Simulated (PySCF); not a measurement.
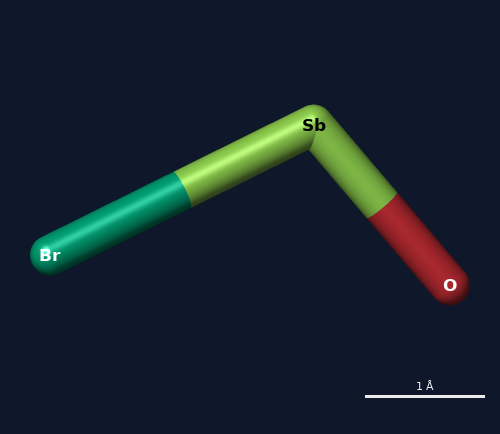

The picture shows a molecular structure as a stick model. Every bond is drawn as one stick, whatever its order.

The computed structure is the end point of a PBE0/def2-TZVP with core potentials optimisation.

**Give the formula.**

SbBrO, 3 atoms: 1 antimony, 1 bromine and 1 oxygen.

**Write the SMILES.**

[O]=[Sb][Br]

**How many bonds of each kind are drawn?**

1 O–Sb, 1 Br–Sb.

**What is the point group of this geometry?**

Cs.

Timing: the calculation behind this (3 atoms in its input) needed 30 s of wall time on 4 threads (processor not recorded).
